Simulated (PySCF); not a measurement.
## What a change does: NMR shielding calculation on C2ClF3O

System: C2ClF3O (CF3C(O)Cl), SMILES O=C(Cl)C(F)(F)F.
Method of the first run: GIAO PBE0/def2-SVP NMR shielding, non-relativistic, gas phase (PySCF 2.14.0).

The geometry comes from this level: PBE0-D3(BJ)/def2-SVP. Text and figures count atoms from 1; the logs count them from 0 in places.

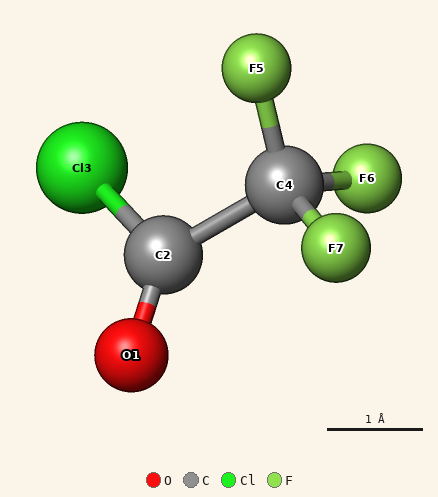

Fig. 1: The input geometry (ball-and-stick view, seen at a tilt; atoms are numbered from 1 in the order of the input). Bond lengths as drawn: C–C 1.55 Å, C–Cl 1.75 Å, C–F 1.32 to 1.33 Å and C–O 1.18 Å.

### Input file, the first run
```
{"job": {"kind": "nmr", "xc": "PBE0", "basis": "def2-SVP", "pop": true}, "charge": 0, "multiplicity": 1}
O      1.331203     1.266314    -0.432580
C      0.862509     0.270439    -0.010008
Cl     1.780117    -1.021059     0.731269
C     -0.646646    -0.061673    -0.066672
F     -1.096824    -0.384635     1.136671
F     -0.843471    -1.086617    -0.886347
F     -1.313516     0.985038    -0.513423
```

The first line tells a small driver script what to run in PySCF; the rest is the geometry in Å.

Command:
```bash
OMP_NUM_THREADS=1 python <driver script> task.json out
```

Hardware: 1 CPU thread, shared host.

### Output (the first run)
```
coarse grid: 8144 points
cycle   1  E = -909.6919692755  dE =  1.363e+00  |g| = 1.208e+00  |ddm| = 3.066e+00
cycle   2  E = -908.8445203329  dE =  8.474e-01  |g| = 2.482e+00  |ddm| = 2.604e+00
cycle   3  E = -909.9502711190  dE = -1.106e+00  |g| = 3.007e-01  |ddm| = 1.929e+00
cycle   4  E = -909.9655096622  dE = -1.524e-02  |g| = 1.279e-01  |ddm| = 3.616e-01
cycle   5  E = -909.9685732206  dE = -3.064e-03  |g| = 1.558e-02  |ddm| = 1.061e-01
cycle   6  E = -909.9686211632  dE = -4.794e-05  |g| = 5.890e-03  |ddm| = 1.729e-02
cycle   7  E = -909.9686295615  dE = -8.398e-06  |g| = 1.481e-03  |ddm| = 7.495e-03
final grid: 80184 points
cycle   8  E = -910.0788966660  dE = -2.120e-06  |g| = 1.171e-02  |ddm| = 1.666e-02
cycle   9  E = -910.0788083819  dE =  8.828e-05  |g| = 2.455e-02  |ddm| = 2.531e-02
cycle  10  E = -910.0789221004  dE = -1.137e-04  |g| = 1.070e-03  |ddm| = 1.797e-02
cycle  11  E = -910.0789223161  dE = -2.157e-07  |g| = 1.445e-04  |ddm| = 9.917e-04
cycle  12  E = -910.0789223196  dE = -3.472e-09  |g| = 4.151e-05  |ddm| = 1.621e-04
cycle  13  E = -910.0789223200  dE = -3.424e-10  |g| = 1.599e-05  |ddm| = 5.213e-05
converged SCF energy = -910.0789223200

GIAO shielding tensors (ppm)
atom      isotropic    diamagn.    paramagn.     s11        s22        s33       span
  0 O     -224.364     390.387    -614.751   -634.110   -353.402    314.419    948.529
  1 C       25.620     257.008    -231.388    -66.459     65.622     77.697    144.156
  2 Cl     571.126    1145.225    -574.098    183.278    590.690    939.410    756.132
  3 C       77.177     244.723    -167.546     59.948     76.828     94.753     34.805
  4 F      283.739     470.417    -186.678    218.590    281.613    351.014    132.423
  5 F      283.163     470.374    -187.211    217.453    279.830    352.206    134.752
  6 F      293.879     469.580    -175.700    231.743    297.539    352.356    120.614
```

The input of the second run differs as follows (lines with − go, lines with + come):
```diff
-"basis": "def2-SVP"
+"basis": "aug-cc-pVDZ"
```

Predict how the results change.

The total energy of the second run is 349.3 kcal/mol lower, which measures the change of settings and not a stability. The HOMO goes from −9.40 to −9.56 eV. The LUMO goes from −2.09 to −2.34 eV. The dipole moment goes from 0.77 to 0.87 D. Of all shieldings, the largest change is that of Cl3, by −15.3 ppm. Diffuse functions give room to the loosely bound empty orbitals, which lowers the LUMO. The number of SCF iterations is the same. The basis functions go from 102 to 165.

### Output (the second run)
```
coarse grid: 8144 points
cycle   1  E = -910.3810596605  dE =  1.443e+00  |g| = 1.131e+00  |ddm| = 5.019e+00
cycle   2  E = -909.5899191026  dE =  7.911e-01  |g| = 2.388e+00  |ddm| = 4.031e+00
cycle   3  E = -910.6082235951  dE = -1.018e+00  |g| = 2.807e-01  |ddm| = 2.833e+00
cycle   4  E = -910.6214105760  dE = -1.319e-02  |g| = 1.198e-01  |ddm| = 4.800e-01
cycle   5  E = -910.6240705948  dE = -2.660e-03  |g| = 1.732e-02  |ddm| = 1.388e-01
cycle   6  E = -910.6241318254  dE = -6.123e-05  |g| = 5.746e-03  |ddm| = 3.269e-02
cycle   7  E = -910.6241396179  dE = -7.793e-06  |g| = 1.588e-03  |ddm| = 9.063e-03
final grid: 80184 points
cycle   8  E = -910.6354727475  dE = -1.070e-05  |g| = 1.118e-02  |ddm| = 6.630e-02
cycle   9  E = -910.6353929804  dE =  7.977e-05  |g| = 2.350e-02  |ddm| = 3.771e-02
cycle  10  E = -910.6354957599  dE = -1.028e-04  |g| = 1.289e-03  |ddm| = 2.541e-02
cycle  11  E = -910.6354960895  dE = -3.297e-07  |g| = 2.085e-04  |ddm| = 1.861e-03
cycle  12  E = -910.6354960973  dE = -7.735e-09  |g| = 5.874e-05  |ddm| = 3.281e-04
cycle  13  E = -910.6354960980  dE = -7.460e-10  |g| = 1.685e-05  |ddm| = 1.027e-04
converged SCF energy = -910.6354960980

GIAO shielding tensors (ppm)
atom      isotropic    diamagn.    paramagn.     s11        s22        s33       span
  0 O     -215.250     397.118    -612.368   -598.739   -339.159    292.147    890.886
  1 C       27.483     245.018    -217.535    -71.665     68.348     85.765    157.430
  2 Cl     555.792    1143.713    -587.922    174.418    552.767    940.189    765.772
  3 C       80.072     236.084    -156.011     60.861     81.082     98.273     37.412
  4 F      273.349     465.025    -191.676    204.934    266.361    348.752    143.819
  5 F      272.540     465.180    -192.640    204.096    263.758    349.766    145.670
  6 F      279.777     465.248    -185.471    213.745    281.758    343.828    130.083
```

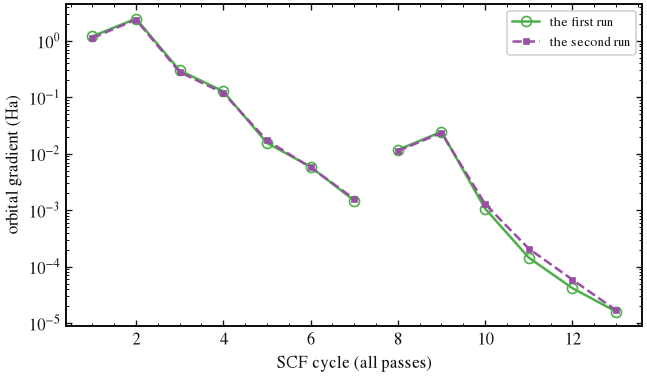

Fig. 2: Convergence of the two runs: orbital gradient against the SCF cycle. A break in a curve parts two SCF passes (coarse and final grid). The first run takes 13 cycles in all, and the second run takes 13.

### The two runs side by side

```tsv
quantity	the first run	the second run
outcome	converged	converged
total energy (hartree)	−910.078922	−910.635496
HOMO (eV)	−9.40	−9.56
LUMO (eV)	−2.09	−2.34
dipole moment (D)	0.77	0.87
shielding of O1 (ppm)	−224.4	−215.3
shielding of C2 (ppm)	25.6	27.5
shielding of Cl3 (ppm)	571.1	555.8
shielding of C4 (ppm)	77.2	80.1
shielding of F5 (ppm)	283.7	273.3
shielding of F6 (ppm)	283.2	272.5
shielding of F7 (ppm)	293.9	279.8
SCF iterations	13	13
basis functions	102	165
wall time (shared host)	6.4 s	13 s
```

Hardware for the timed runs behind this: one thread of Arm Neoverse V1. The machines were shared with other jobs.
